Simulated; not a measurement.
# Where Y sits on Au(100)

Y atoms on one face of an Au(100) slab of five planes, one for every two atoms of the outermost plane. The atoms were relaxed with PBE. Deeper planes are drawn paler.

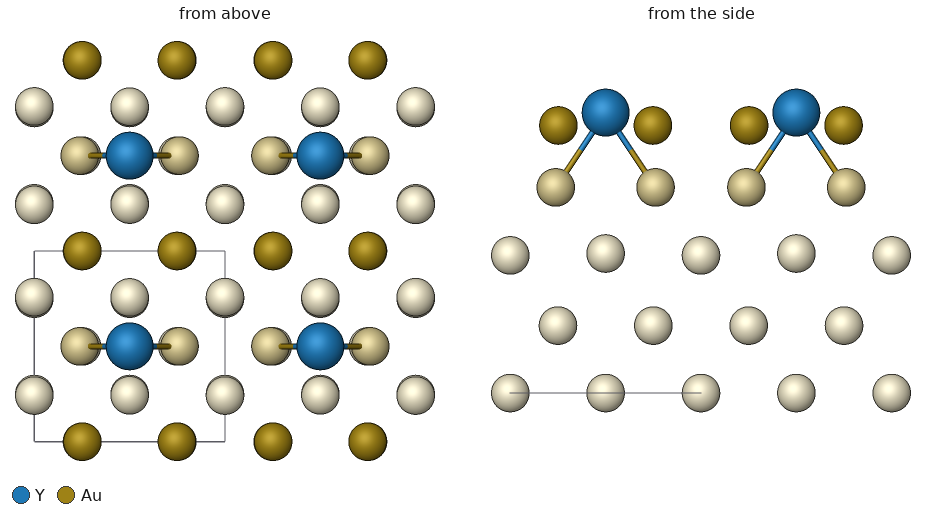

Each Y sits on a bridge between two atoms, 0.39 Å above the outermost plane of Au, with Y–Au distances of 2.72 Å. Whether another site would be lower in energy isn't told by this run.

Run time: 15 min on 4 threads of Arm Neoverse V1, shared host (relaxation of atoms and DOS, PBE, YAu16, 17 atoms, k-mesh 5×5×1, cutoff 420 eV).
